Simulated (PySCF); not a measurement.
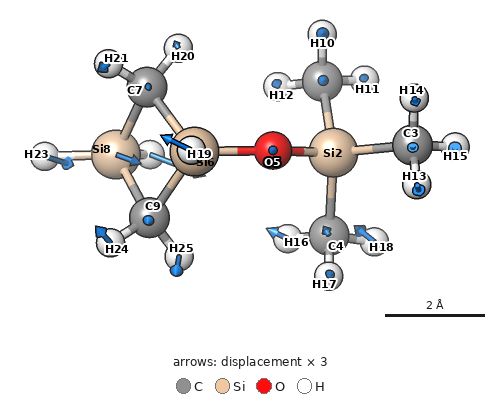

This is a relaxation of C₅H₁₆OSi₃. The starting structure is drawn; blue arrows show the displacements, 3 times their true length. The two geometries are superimposed by the best rigid fit.

Style: ball-and-stick. Shown face on.

The start comes from GFN2-xTB. Its atoms were then displaced at random by about 0.01 Å.

Theory: PBE0-D3(BJ)/def2-SVP geometry optimisation, gas phase (PySCF). 

Describe the change and its energy.

Answer. An H atom moves most after the best rigid fit: 0.43 Å. By element the largest moves are H 0.43 Å, Si 0.19 Å, C 0.10 Å, O 0.07 Å. Among the contacts that change: C–Si 1.926 → 1.875 Å, C–H 1.051 → 1.101 Å, C–Si 1.911 → 1.869 Å, H–Si 1.453 → 1.493 Å. Bond angles that change, for instance: Si–C–Si 92.1° → 87.3°, C–Si–H 120.7° → 115.9°, O–Si–H 103.3° → 107.5°. After 12 geometry steps the energy has fallen by 9.18 kcal/mol.

Cost: the PBE0-D3(BJ)/def2-SVP geometry optimisation behind this (25 atoms in its input) needed 12 min of wall time on one thread of Arm Neoverse N1, with a peak memory of 1.1 GiB. The host was shared with other jobs.
